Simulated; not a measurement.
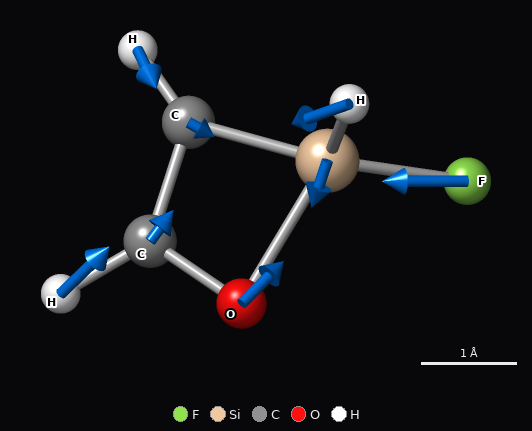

This is a relaxation of C2H3FOSi. The starting structure is drawn; blue arrows show the displacements, magnified 20 times. The two geometries are superimposed by the best rigid fit.

A ball-and-stick model, seen at a tilt.

The start comes from PBE-D4/def2-SVP.

Method: RKS PBE0-D4/def2-TZVP. Settings: force threshold 0.005 eV/Å; at most 150 steps.

> What did the optimiser do to the structure, and how much energy did it gain?

The largest move after the best rigid fit is that of the F atom, 0.047 Å. By element the largest moves are F 0.047 Å, H 0.044 Å, O 0.035 Å, Si 0.027 Å, C 0.021 Å. Near-neighbour distances that change, for instance: O–Si 1.756 → 1.700 Å, F–Si 1.629 → 1.584 Å, C–C 1.365 → 1.344 Å, C–H 1.106 → 1.087 Å. The energy falls by 2.27 kcal/mol in 7 accepted moves (8 points after the start). The largest force component goes from 1.1 to 0.0049 eV/Å. The line search rejected the trial step at point 6 of the run, counted from 0.

Run time: a run of the PBE0-D4/def2-TZVP relaxation behind this (8 atoms in its input) took 43 s of wall time on 2 threads of Arm Neoverse V1. Command: `dft run in.yaml --threads 2 --pin off --events-out ev --progress --plain --max-ram 4352MiB`. The host was shared with other jobs. The program was a development build.
